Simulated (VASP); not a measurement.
# A slab model of Nb(110), part 2 of 3

Wanted: what it costs to take an electron out of Nb(110), held as cut.

VASP 6.6.1; LDA; plane waves and PAW (Nb_pv).

So far. Step 2 (Vacuum level and density of states): The vacuum level lies 4.80 eV above the Fermi level at the upper face; both faces agree, as the slab has next to no dipole.

## Step 3: The slab in a field, field -0.05

A field across the slab, with the atoms held, gives the electronic response: the dipole changes linearly with the field, and the energy has a linear term from the slab's own dipole and a quadratic one from its polarisability.

File INCAR:

```
SYSTEM = Nb
PREC = Normal
ENCUT = 300
EDIFF = 1E-06
NELM = 120
ISMEAR = -1
SIGMA = 0.1
LREAL = .FALSE.
ALGO = Fast
GGA = CA
NBANDS = 47
LASPH = .TRUE.
LORBIT = 11
LWAVE = .FALSE.
LCHARG = .FALSE.
KPAR = 2
IDIPOL = 3
LDIPOL = .TRUE.
DIPOL = 0.5 0.5 0.5
EFIELD = -0.05
LVHAR = .TRUE.
```

File POSCAR:

```
Nb
1.0
    2.3334523779     -1.6500000000      0.0000000000
    2.3334523779      1.6500000000      0.0000000000
    0.0000000000      0.0000000000     32.0007142675
Nb
7
Direct
    0.0000000000      0.0000000000      0.2812437224
    0.5000000000      0.5000000000      0.3541624816
    0.0000000000      0.0000000000      0.4270812408
    0.5000000000      0.5000000000      0.5000000000
    0.0000000000      0.0000000000      0.5729187592
    0.5000000000      0.5000000000      0.6458375184
    0.0000000000      0.0000000000      0.7187562776
```

File KPOINTS:

```
Automatic mesh
0
Gamma
18 18 1
0 0 0
```

Potentials, in the order of the species: Nb_pv (LDA family, release 64).

Command:

```bash
mpirun -np 2 vasp_std
```

The log of the run:

```text
[banner, memory and clock lines left out]
running    2 mpi-ranks, on    1 nodes
 distrk:  each k-point on    1 cores,    2 groups
 distr:  one band on    1 cores,    1 groups

 POSCAR found type information on POSCAR Nb
 POSCAR found :  1 types and       7 ions
 LDA part: xc-table for (Slater(with rela. corr.)+CA(PZ))
 , standard interpolation
 POSCAR, INCAR and KPOINTS ok, starting setup
 FFT: planning ... GRIDC
 FFT: planning ... GRID_SOFT
 FFT: planning ... GRID
 WAVECAR not read
 entering main loop
       N       E                     dE             d eps       ncg     rms          rms(c)
DAV:   1     0.639469417720E+03    0.63947E+03   -0.33062E+04 10706   0.107E+03
DAV:   2    -0.351847680293E+02   -0.67465E+03   -0.65744E+03  8998   0.490E+02
DAV:   3    -0.797226383564E+02   -0.44538E+02   -0.41374E+02 12495   0.932E+01
DAV:   4    -0.823259071691E+02   -0.26033E+01   -0.24535E+01 11780   0.199E+01
DAV:   5    -0.824558037379E+02   -0.12990E+00   -0.12665E+00 12391   0.354E+00    0.466E+01
RMM:   6    -0.153569427187E+03   -0.71114E+02   -0.11100E+02 12853   0.463E+01    0.279E+01
RMM:   7    -0.330217965001E+03   -0.17665E+03   -0.16635E+02 12060   0.721E+01    0.390E+01
RMM:   8    -0.177859617779E+03    0.15236E+03   -0.95514E+01 12418   0.550E+01    0.220E+01
RMM:   9    -0.149180969356E+03    0.28679E+02   -0.77324E+01 12262   0.408E+01    0.311E+01
RMM:  10    -0.958673909199E+02    0.53314E+02   -0.17291E+01 11941   0.184E+01    0.213E+01
RMM:  11    -0.107368450124E+03   -0.11501E+02   -0.37369E+01 13150   0.189E+01    0.165E+01
RMM:  12    -0.894642128156E+02    0.17904E+02   -0.11871E+01 12820   0.995E+00    0.132E+01
RMM:  13    -0.855673774027E+02    0.38968E+01   -0.49234E+00 12805   0.444E+00    0.127E+01
RMM:  14    -0.846555178203E+02    0.91186E+00   -0.28205E+00 12868   0.511E+00    0.129E+01
RMM:  15    -0.805503844367E+02    0.41051E+01   -0.25557E+00 13105   0.308E+00    0.109E+01
RMM:  16    -0.779265590370E+02    0.26238E+01   -0.86682E-01 12715   0.265E+00    0.875E+00
RMM:  17    -0.774506064977E+02    0.47595E+00   -0.43154E-01 12541   0.184E+00    0.778E+00
RMM:  18    -0.769805063004E+02    0.47010E+00   -0.37177E-01 12697   0.174E+00    0.643E+00
RMM:  19    -0.757624251387E+02    0.12181E+01   -0.10393E+00 13198   0.242E+00    0.297E+00
RMM:  20    -0.766393345676E+02   -0.87691E+00   -0.28316E-01 12828   0.199E+00    0.511E+00
RMM:  21    -0.758795935891E+02    0.75974E+00   -0.26125E-01 12938   0.145E+00    0.267E+00
RMM:  22    -0.757788835381E+02    0.10071E+00   -0.45829E-01 13086   0.120E+00    0.149E+00
RMM:  23    -0.757478371749E+02    0.31046E-01   -0.66907E-02 12680   0.734E-01    0.108E+00
RMM:  24    -0.757705059786E+02   -0.22669E-01   -0.35017E-02 12652   0.603E-01    0.110E+00
RMM:  25    -0.757377005366E+02    0.32805E-01   -0.53880E-02 12945   0.567E-01    0.410E-01
RMM:  26    -0.757374797461E+02    0.22079E-03   -0.20945E-02 12807   0.408E-01    0.289E-01
RMM:  27    -0.757377035865E+02   -0.22384E-03   -0.15825E-02 12977   0.224E-01    0.223E-01
RMM:  28    -0.757392700746E+02   -0.15665E-02   -0.91153E-03 12950   0.168E-01    0.221E-01
RMM:  29    -0.757390139026E+02    0.25617E-03   -0.26707E-03 12450   0.148E-01    0.174E-01
RMM:  30    -0.757386642802E+02    0.34962E-03   -0.18833E-03 12439   0.872E-02    0.109E-01
RMM:  31    -0.757384863153E+02    0.17796E-03   -0.10364E-03 12350   0.578E-02    0.746E-02
RMM:  32    -0.757386945414E+02   -0.20823E-03   -0.66502E-04 12639   0.481E-02    0.781E-02
RMM:  33    -0.757385495543E+02    0.14499E-03   -0.40042E-04 11307   0.277E-02    0.367E-02
RMM:  34    -0.757385604722E+02   -0.10918E-04   -0.25423E-04 10364   0.189E-02    0.222E-02
RMM:  35    -0.757385868127E+02   -0.26341E-04   -0.18045E-04  9973   0.158E-02    0.961E-03
RMM:  36    -0.757386154622E+02   -0.28649E-04   -0.11991E-04  9122   0.114E-02    0.117E-02
RMM:  37    -0.757386285104E+02   -0.13048E-04   -0.79433E-05  8147   0.947E-03    0.837E-03
RMM:  38    -0.757386362156E+02   -0.77052E-05   -0.52727E-05  7330   0.715E-03    0.576E-03
RMM:  39    -0.757386406661E+02   -0.44506E-05   -0.35981E-05  6407   0.496E-03    0.422E-03
RMM:  40    -0.757386440421E+02   -0.33760E-05   -0.24623E-05  6272   0.454E-03    0.281E-03
RMM:  41    -0.757386467181E+02   -0.26759E-05   -0.18161E-05  5922   0.392E-03    0.175E-03
RMM:  42    -0.757386491163E+02   -0.23983E-05   -0.12365E-05  5094   0.376E-03    0.383E-03
RMM:  43    -0.757386502107E+02   -0.10944E-05   -0.90387E-06  4676   0.291E-03    0.333E-03
RMM:  44    -0.757386510252E+02   -0.81448E-06   -0.67480E-06  5172   0.235E-03
   1 F= -.75738651E+02 E0= -.75576362E+02  d E =-.324577E+00
```

It took 6.7 min on 2 MPI ranks of AMD EPYC 7R43, shared host; peak memory 0.68 GiB.

From OUTCAR (step 3):

```text
The static configuration has the point symmetry D_2h.

 Found     91 irreducible k-points:

   k-points           NKPTS =     91   k-points in BZ     NKDIM =     91   number of bands    NBANDS=     47

   NELECT =      77.0000    total number of electrons

 dipolmoment           0.000000      0.000000     -0.038828 electrons x Angstroem

 E-fermi :   0.2668

 k-point     1 :       0.0000    0.0000    0.0000
  band No.  band energies     occupation
    ...
     33      -0.2298      1.98615
     34      -0.1895      1.97934
     35      -0.1337      1.96421
     36       0.1549      1.50745
     37       0.3015      0.82825
     38       0.3836      0.47425
     39       0.4620      0.24852
     40       0.5327      0.13078
     41       0.7205      0.02118
     42       0.7818      0.01153
    ...

 k-point     2 :       0.0556    0.0000    0.0000
  band No.  band energies     occupation
    ...
     34      -0.2224      1.98509
     35      -0.1487      1.96909
     36       0.1592      1.49123
     37       0.1882      1.37397
     38       0.3184      0.74731
     39       0.4389      0.30334
     40       0.5608      0.10039
     41       0.6449      0.04455
     42       0.7504      0.01574
     43       1.2471      0.00011
    ...

  Total      -10.0028868     -8.4976104     -6.3767396      0.0000000      0.0000000      0.0000000
  in kB      -65.0374319    -55.2503258    -41.4607077      0.0000000      0.0000000      0.0000000
  external PRESSURE =     -53.9161551 kB  Pullay stress =       0.0000000 kB

 POSITION                                       TOTAL-FORCE (eV/Angst)
 -----------------------------------------------------------------------------------
      0.00000      0.00000      9.00000        -0.000000      0.000000      0.679275
      2.33345      0.00000     11.33345        -0.000000      0.000000     -0.401213
      0.00000      0.00000     13.66690         0.000000      0.000000      0.026424
      2.33345      0.00000     16.00036        -0.000000      0.000000      0.000242
      0.00000      0.00000     18.33381        -0.000000      0.000000     -0.027287
      2.33345      0.00000     20.66726        -0.000000      0.000000      0.403897
      0.00000      0.00000     23.00071        -0.000000      0.000000     -0.681339
 -----------------------------------------------------------------------------------
    total drift:                                0.000000      0.000000      0.001232

  FREE ENERGIE OF THE ION-ELECTRON SYSTEM (eV)
  ---------------------------------------------------
  free  energy   TOTEN  =       -75.7386510252 eV

  energy  without entropy=      -75.4140739505  energy(sigma->0) =      -75.57636249

 vacuum level on the upper side and lower side of the slab         5.389         4.748

 total charge
# of ion       s       p       d       tot
------------------------------------------
    1        0.417   6.191   3.108   9.717
    2        0.433   6.316   3.137   9.887
    3        0.435   6.310   3.156   9.901
    4        0.435   6.302   3.171   9.908
    5        0.435   6.310   3.156   9.901
    6        0.433   6.316   3.137   9.887
    7        0.417   6.191   3.109   9.717
--------------------------------------------------
tot          3.006  43.938  21.973  68.917

[... 7 parts as in an earlier step ...]

[... 5 further parts left out ...]
```

Numbers from this step:

```
electronic cycles       : 44
free energy (TOTEN)     : -75.7387 eV
energy at zero smearing : -75.5764 eV
Fermi energy            : 0.2668 eV
dipole moment           : 0, 0, -0.03883 e·Å
```

The planar average of the electrostatic potential oscillates, so the rows of the table below give means over windows of 2.29 Å about each position, cut where the curve ends. Its maxima inside the range that stand out by 2 % of the span (Å: eV): 10.2: -0.863, 12.5: -0.954, 14.9: -0.933, 17.1: -0.933, 19.5: -0.954, 21.8: -0.862. Its minima: 9.0: -8.46, 11.3: -8.35, 13.7: -8.28, 16.0: -8.30, 18.3: -8.28, 20.7: -8.35, 23.0: -8.46.

Zero at the Fermi level. Table of planar average of the electrostatic potential by height; means over each step:

| height (Å) | planar average of the electrostatic potential (eV) |
| --- | --- |
| 1.15 | 4.54 |
| 3.44 | 4.63 |
| 5.72 | 4.64 |
| 8.02 | -1.84 |
| 10.30 | -4.82 |
| 12.59 | -4.81 |
| 14.88 | -4.80 |
| 17.18 | -4.80 |
| 19.46 | -4.81 |
| 21.75 | -4.82 |
| 24.04 | -1.52 |
| 26.34 | 4.78 |
| 28.62 | 4.98 |
| 30.91 | 5.07 |

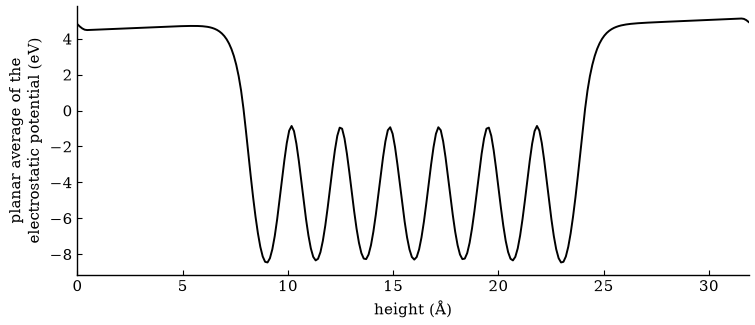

Planar average of the electrostatic potential against height.

Force by atom:

| atom | x (eV/Å) | y (eV/Å) | z (eV/Å) | size |
| --- | --- | --- | --- | --- |
| Nb1 | 0.000 | 0.000 | 0.679 | 0.679 |
| Nb2 | 0.000 | 0.000 | -0.401 | 0.401 |
| Nb3 | 0.000 | 0.000 | 0.026 | 0.026 |
| Nb4 | 0.000 | 0.000 | 0.000 | 0.000 |
| Nb5 | 0.000 | 0.000 | -0.027 | 0.027 |
| Nb6 | 0.000 | 0.000 | 0.404 | 0.404 |
| Nb7 | 0.000 | 0.000 | -0.681 | 0.681 |

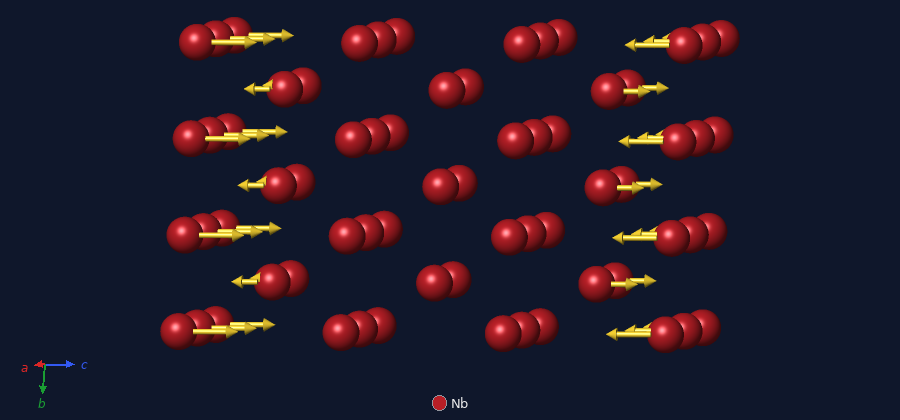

Force as arrows, the longest 0.681 eV/Å. 2×3×1 cells are drawn. Some periodic images of atoms are drawn too.

VASP counts the dipole in electrons times Å, so a positive number points the physical dipole along −c. A positive EFIELD is likewise a physical field along −c.

Energy at zero smearing: -75.57636 eV.

## Step 4: The slab in a field, field 0.05

Changes to INCAR since step 3:

```diff
@@ -19,3 +19,3 @@
 DIPOL = 0.5 0.5 0.5
-EFIELD = -0.05
+EFIELD = 0.05
 LVHAR = .TRUE.
```

POSCAR is that of step 3.

KPOINTS is that of step 3.

Command:

```bash
mpirun -np 2 vasp_std
```

The log of the run:

```text
[... set-up lines as in an earlier step ...]
 entering main loop
       N       E                     dE             d eps       ncg     rms          rms(c)
DAV:   1     0.639272984357E+03    0.63927E+03   -0.33066E+04 10746   0.107E+03
DAV:   2    -0.347622158746E+02   -0.67404E+03   -0.65704E+03  8969   0.490E+02
DAV:   3    -0.797093903825E+02   -0.44947E+02   -0.41759E+02 12471   0.933E+01
DAV:   4    -0.823255258248E+02   -0.26161E+01   -0.24798E+01 11732   0.201E+01
DAV:   5    -0.824555092572E+02   -0.12998E+00   -0.12726E+00 12265   0.353E+00    0.466E+01
RMM:   6    -0.152508578499E+03   -0.70053E+02   -0.10926E+02 12863   0.464E+01    0.279E+01
RMM:   7    -0.330231708117E+03   -0.17772E+03   -0.16585E+02 12049   0.722E+01    0.389E+01
RMM:   8    -0.179643638970E+03    0.15059E+03   -0.95845E+01 12430   0.553E+01    0.221E+01
RMM:   9    -0.147928432982E+03    0.31715E+02   -0.73725E+01 12229   0.401E+01    0.314E+01
RMM:  10    -0.958825850827E+02    0.52046E+02   -0.17614E+01 11985   0.182E+01    0.215E+01
RMM:  11    -0.107147043135E+03   -0.11264E+02   -0.37630E+01 13157   0.190E+01    0.164E+01
RMM:  12    -0.900060350554E+02    0.17141E+02   -0.12458E+01 12851   0.100E+01    0.133E+01
RMM:  13    -0.852996841087E+02    0.47064E+01   -0.49654E+00 12758   0.473E+00    0.127E+01
RMM:  14    -0.839823573488E+02    0.13173E+01   -0.25291E+00 12876   0.500E+00    0.126E+01
RMM:  15    -0.800390792333E+02    0.39433E+01   -0.23456E+00 13069   0.290E+00    0.105E+01
RMM:  16    -0.780957326933E+02    0.19433E+01   -0.77170E-01 12633   0.241E+00    0.876E+00
RMM:  17    -0.777060912907E+02    0.38964E+00   -0.41711E-01 12555   0.176E+00    0.796E+00
RMM:  18    -0.767640838650E+02    0.94201E+00   -0.48163E-01 12940   0.191E+00    0.607E+00
RMM:  19    -0.758012061464E+02    0.96288E+00   -0.96105E-01 13142   0.213E+00    0.309E+00
RMM:  20    -0.767796234443E+02   -0.97842E+00   -0.28939E-01 12886   0.195E+00    0.531E+00
RMM:  21    -0.758305658889E+02    0.94906E+00   -0.28315E-01 13037   0.156E+00    0.246E+00
RMM:  22    -0.757580462060E+02    0.72520E-01   -0.31387E-01 12979   0.975E-01    0.149E+00
RMM:  23    -0.758515426316E+02   -0.93496E-01   -0.47587E-02 12529   0.777E-01    0.185E+00
RMM:  24    -0.757350657611E+02    0.11648E+00   -0.10903E-01 13058   0.775E-01    0.545E-01
RMM:  25    -0.757347764869E+02    0.28927E-03   -0.69456E-02 13002   0.520E-01    0.252E-01
RMM:  26    -0.757371001833E+02   -0.23237E-02   -0.20940E-02 13055   0.270E-01    0.280E-01
RMM:  27    -0.757376548065E+02   -0.55462E-03   -0.11565E-02 13127   0.180E-01    0.236E-01
RMM:  28    -0.757382348226E+02   -0.58002E-03   -0.41780E-03 12419   0.184E-01    0.154E-01
RMM:  29    -0.757383594992E+02   -0.12468E-03   -0.43676E-03 12344   0.122E-01    0.108E-01
RMM:  30    -0.757383538340E+02    0.56653E-05   -0.15736E-03 12621   0.830E-02    0.825E-02
RMM:  31    -0.757384894129E+02   -0.13558E-03   -0.16527E-03 12732   0.629E-02    0.673E-02
RMM:  32    -0.757384709930E+02    0.18420E-04   -0.67163E-04 12747   0.430E-02    0.411E-02
RMM:  33    -0.757385212817E+02   -0.50289E-04   -0.48037E-04 12135   0.342E-02    0.239E-02
RMM:  34    -0.757385546860E+02   -0.33404E-04   -0.24688E-04 10402   0.181E-02    0.221E-02
RMM:  35    -0.757386146781E+02   -0.59992E-04   -0.24437E-04 10554   0.196E-02    0.257E-02
RMM:  36    -0.757386043697E+02    0.10308E-04   -0.10497E-04  9193   0.136E-02    0.927E-03
RMM:  37    -0.757386237301E+02   -0.19360E-04   -0.95552E-05  9056   0.999E-03    0.770E-03
RMM:  38    -0.757386328381E+02   -0.91080E-05   -0.50207E-05  7378   0.631E-03    0.748E-03
RMM:  39    -0.757386381072E+02   -0.52692E-05   -0.43865E-05  5808   0.471E-03    0.461E-03
RMM:  40    -0.757386425706E+02   -0.44634E-05   -0.24781E-05  6678   0.480E-03    0.338E-03
RMM:  41    -0.757386460823E+02   -0.35117E-05   -0.21974E-05  5821   0.389E-03    0.241E-03
RMM:  42    -0.757386478645E+02   -0.17822E-05   -0.12995E-05  5370   0.369E-03    0.133E-03
RMM:  43    -0.757386493954E+02   -0.15308E-05   -0.11348E-05  4672   0.284E-03    0.160E-03
RMM:  44    -0.757386501036E+02   -0.70823E-06   -0.68608E-06  4245   0.269E-03
   1 F= -.75738650E+02 E0= -.75576362E+02  d E =-.324577E+00
```

It took 6.7 min on 2 MPI ranks; peak memory 0.68 GiB.

Parts of OUTCAR (step 4):

```text
The static configuration has the point symmetry D_2h.

 Found     91 irreducible k-points:

   NELECT =      77.0000    total number of electrons

 dipolmoment           0.000000      0.000000      0.038798 electrons x Angstroem

 E-fermi :   0.2668

 k-point     1 :       0.0000    0.0000    0.0000
  band No.  band energies     occupation
    ...
     33      -0.2298      1.98615
     34      -0.1895      1.97935
     35      -0.1337      1.96419
     36       0.1549      1.50744
     37       0.3015      0.82823
     38       0.3836      0.47422
     39       0.4621      0.24853
     40       0.5328      0.13079
     41       0.7205      0.02118
     42       0.7818      0.01153
    ...

 k-point     2 :       0.0556    0.0000    0.0000
  band No.  band energies     occupation
    ...
     34      -0.2223      1.98509
     35      -0.1486      1.96908
     36       0.1593      1.49121
     37       0.1882      1.37396
     38       0.3184      0.74728
     39       0.4389      0.30336
     40       0.5608      0.10039
     41       0.6449      0.04456
     42       0.7504      0.01574
     43       1.2471      0.00011
    ...

  Total      -10.0032932     -8.4977983     -6.3767971      0.0000000      0.0000000      0.0000000
  in kB      -65.0400742    -55.2515476    -41.4610817      0.0000000      0.0000000      0.0000000
  external PRESSURE =     -53.9175678 kB  Pullay stress =       0.0000000 kB

 POSITION                                       TOTAL-FORCE (eV/Angst)
 -----------------------------------------------------------------------------------
      0.00000      0.00000      9.00000        -0.000000      0.000000      0.681120
      2.33345      0.00000     11.33345        -0.000000      0.000000     -0.403606
      0.00000      0.00000     13.66690         0.000000      0.000000      0.027283
      2.33345      0.00000     16.00036         0.000000      0.000000     -0.000196
      0.00000      0.00000     18.33381         0.000000      0.000000     -0.026534
      2.33345      0.00000     20.66726        -0.000000      0.000000      0.401300
      0.00000      0.00000     23.00071         0.000000      0.000000     -0.679368
 -----------------------------------------------------------------------------------
    total drift:                               -0.000000      0.000000      0.000144

  FREE ENERGIE OF THE ION-ELECTRON SYSTEM (eV)
  ---------------------------------------------------
  free  energy   TOTEN  =       -75.7386501036 eV

  energy  without entropy=      -75.4140732823  energy(sigma->0) =      -75.57636169

 vacuum level on the upper side and lower side of the slab         4.748         5.389

 total charge
# of ion       s       p       d       tot
------------------------------------------
    1        0.417   6.191   3.109   9.717
    2        0.433   6.316   3.137   9.887
    3        0.435   6.310   3.156   9.901
    4        0.435   6.302   3.171   9.908
    5        0.435   6.310   3.156   9.901
    6        0.433   6.316   3.137   9.887
    7        0.417   6.191   3.108   9.717
--------------------------------------------------
tot          3.006  43.938  21.973  68.917

[... 8 parts as in an earlier step ...]

[... 5 further parts left out ...]
```

This step gave:

```yaml
dipole_moment: 0, 0, 0.03880 e·Å
```

The planar average of the electrostatic potential oscillates, so the rows of the table below give means over windows of 2.29 Å about each position, cut where the curve ends. Its maxima inside the range that stand out by 2 % of the span (Å: eV): 0.5: 5.12, 10.2: -0.862, 12.5: -0.954, 14.9: -0.933, 17.1: -0.933, 19.5: -0.954, 21.8: -0.862. Its minima: 9.0: -8.46, 11.3: -8.35, 13.7: -8.28, 16.0: -8.30, 18.3: -8.28, 20.7: -8.35, 23.0: -8.46.

Zero at the Fermi level. Table of planar average of the electrostatic potential by height; means over each step:

| height (Å) | planar average of the electrostatic potential (eV) |
| --- | --- |
| 1.15 | 5.06 |
| 3.44 | 4.97 |
| 5.72 | 4.76 |
| 8.02 | -1.84 |
| 10.30 | -4.82 |
| 12.59 | -4.81 |
| 14.88 | -4.80 |
| 17.18 | -4.80 |
| 19.46 | -4.81 |
| 21.75 | -4.82 |
| 24.04 | -1.52 |
| 26.34 | 4.65 |
| 28.62 | 4.63 |
| 30.91 | 4.53 |

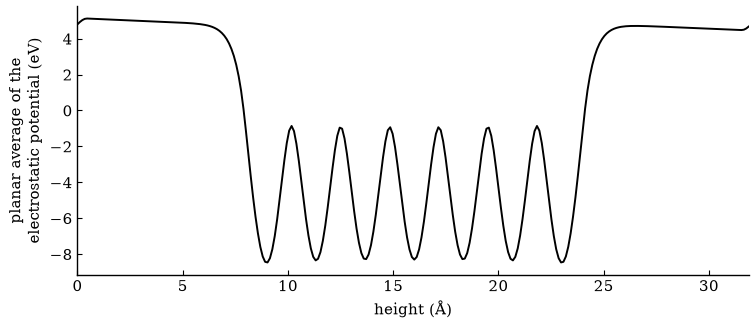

Planar average of the electrostatic potential against height.

[end of part 2 of 3]

[Lines on the potential files, build, host, timing and source positions are cut from VASP's logs without a mark.]

[Logs are printed without paths, hosts, clocks, repeated set-up lines and the standing remarks that a program may print on its own settings, such as how far it seeks lower states.]

[Hosts, paths, dates, database ids (printed as entryN), source tags and the programs' standing remarks are cut or masked in the printed files.]

[Runs that stopped without an error message from VASP are left out.]

[In band tables of VASP the shares of atoms and orbitals are scaled to a sum of 1 inside the atoms' spheres.]
